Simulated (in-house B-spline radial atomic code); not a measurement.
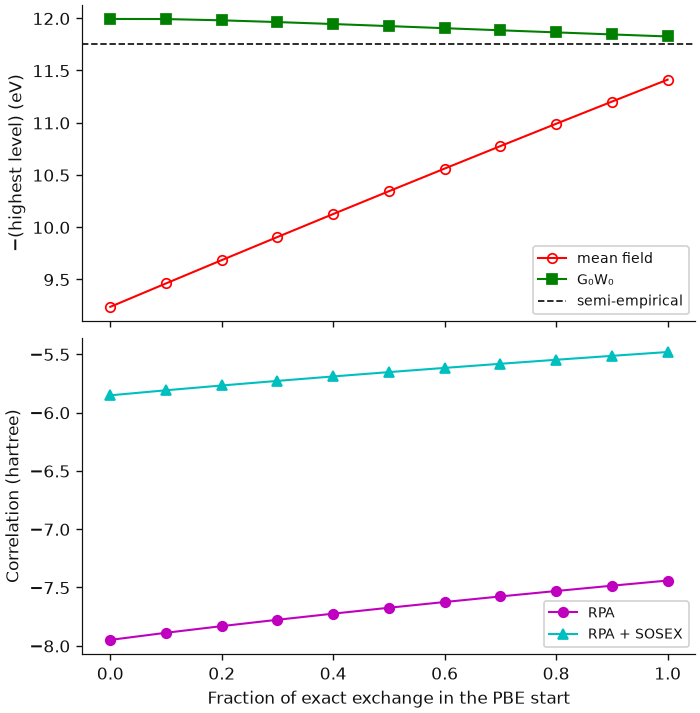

G₀W₀ and RPA for Ac⁺ ([Rn] 7s²) as exact exchange is mixed into the PBE start. All-electron spherical atom, scalar X2C, no spin-orbit coupling, Breit or QED terms; computed with a B-spline radial code.

**How do the results depend on the fraction of exact exchange?**

The mean-field binding energy of 7s runs from 9.24 eV at fraction 0 to 11.41 eV at 1, the G₀W₀ value only from 11.99 to 11.83 eV. The two curves don't cross in this range. The semi-empirical removal energy is 11.75 eV. The RPA correlation energy goes from −7.95 to −7.44 hartree, and with SOSEX from −5.85 to −5.48.

Cost: 9 timed runs behind this took 26 to 30 s of wall time each (median 27 s), on one thread (processor not recorded).
